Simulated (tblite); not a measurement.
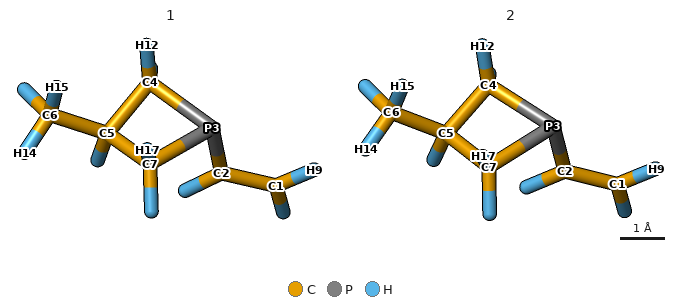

Two geometries of C$_{6}$H$_{11}$P, drawn at one scale. One is the start of a relaxation, the other its converged end. A stick model, seen at a tilt.

These are results of GFN2-xTB geometry optimisation, gas phase in tblite 0.8.0, not measurements. 

Q: Which geometry has the lower energy?

A: Structure 2 is the relaxed one. The atom that moves furthest after the best rigid fit is an H atom (0.20 Å). By element the largest moves are H 0.20 Å, C 0.11 Å, P 0.06 Å. Near-neighbour distances that change, for instance: C–P 1.841 → 1.882 Å, C–C 1.353 → 1.323 Å, C–C 1.563 → 1.538 Å, C–P 1.845 → 1.827 Å. Among the angles between lasting bonds that change: P–C–H 122.7° → 117.4°, C–C–P 118.2° → 121.8°, C–P–C 100.8° → 97.4°. The energy falls by 0.163 eV in 55 geometry steps.
